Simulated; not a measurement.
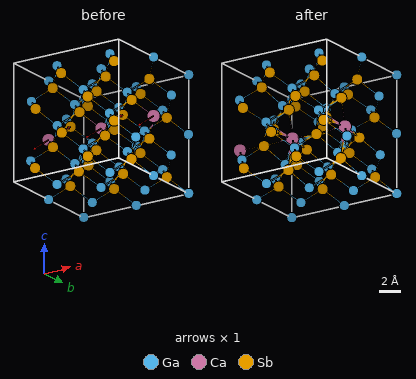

The structure of a defect cell of composition Ga$_{30}$Ca$_{2}$Sb$_{32}$ before (left) and after (right) a relaxation, at one scale. The red arrows give the displacements, at their true length.

Style: ball-and-stick. Shown: the cell of the calculation (origin shifted), from a free direction.

Theory: DFT, PBEsol, PAW, plane waves. Set-up: plane-wave cutoff 420 eV; k-point mesh 1 × 1 × 1; mesh shifted by (0.25, 0.25, 0.25); no spin polarisation; atoms relaxed in a fixed cell; force threshold 0.03 eV/Å; at most 80 steps.

**What changed between the two?**

Over 19 geometry steps the energy falls by 4.095 eV per cell of the calculation. The largest force component goes from 2.1 to 0.012 eV/Å. The largest moves, 2.04 Å, are those of Ca atoms. By element the largest moves are Ca 2.04 Å, Sb 0.55 Å, Ga 0.35 Å. The cell doesn't change. Among the contacts that change: Ca–Sb 5.108 → 3.194 Å, Ca–Sb 5.057 → 3.194 Å, Ca–Sb 5.101 → 3.316 Å, Ca–Sb 5.044 → 3.314 Å. New bonds form, among them: Ca–Ga (4.35 → 2.99 Å), Ca–Sb (5.04 → 3.31 Å), Ca–Sb (5.06 → 3.19 Å), Ca–Sb (5.08 → 3.32 Å). Bonds break, among them: Ca–Sb (2.63 → 4.14 Å), Ca–Sb (2.66 → 4.14 Å). Bond angles that change, for instance: Ga–Sb–Ca 110.1° → 63.3°, Ga–Sb–Ca 110.3° → 64.2°, Ga–Sb–Ca 106.9° → 64.0°. Cost: 41 s on 1 × NVIDIA GB300 Max-Q with 8 threads of Arm Neoverse-V2, peak memory 2.4 GiB.
